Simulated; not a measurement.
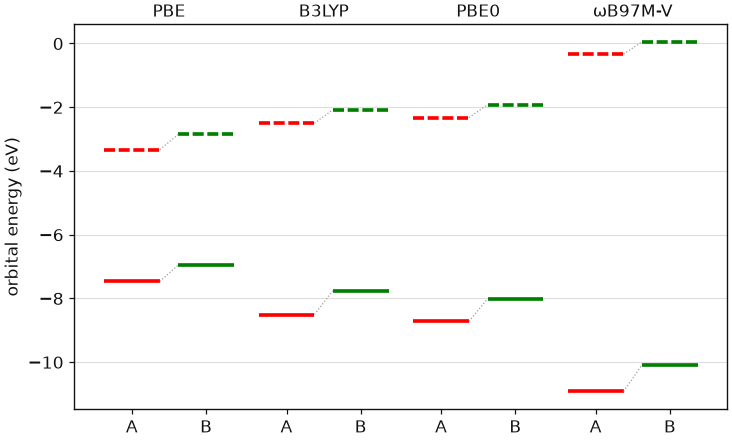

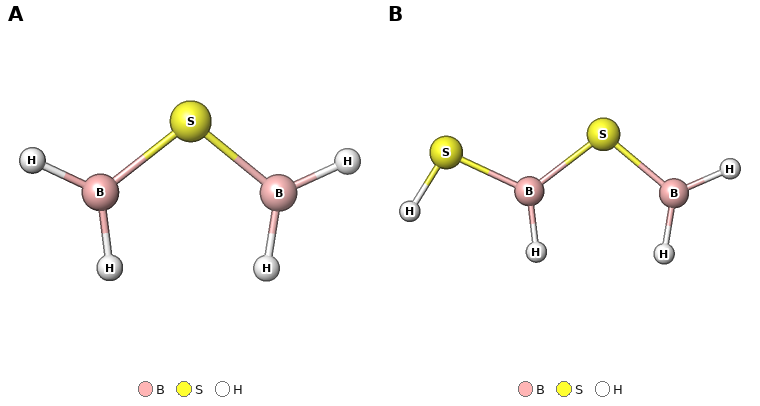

One change: A, B₂H₄S (SMILES BSB), becomes B, B₂H₄S₂ (SMILES BSBS). H on B is replaced by SH. HOMO (solid) and LUMO (dashed) computed in def2-TZVPP at PBE0-D4/def2-TZVP geometries, both minima by their frequencies, gas phase. Empty levels above zero depend strongly on the basis.

Q: What does the change do to HOMO and LUMO?

A: PBE: the HOMO rises by 0.52 eV, the LUMO rises by 0.48 eV, and the separation goes from 4.14 to 4.10 eV. B3LYP: the HOMO rises by 0.75 eV, the LUMO rises by 0.42 eV, and the separation goes from 6.00 to 5.68 eV. PBE0: the HOMO rises by 0.71 eV, the LUMO rises by 0.40 eV, and the separation goes from 6.40 to 6.09 eV. ωB97M-V: the HOMO rises by 0.84 eV, the LUMO rises by 0.39 eV, and the separation goes from 10.59 to 10.14 eV.

Q: Do the functionals agree on the effect?

A: They agree on the direction for both levels; the HOMO shift lies between 0.52 and 0.84 eV and the LUMO shift between 0.39 and 0.48 eV, while the separations themselves differ by up to 6.4 eV between functionals.

Note: one conformer of each flexible molecule.
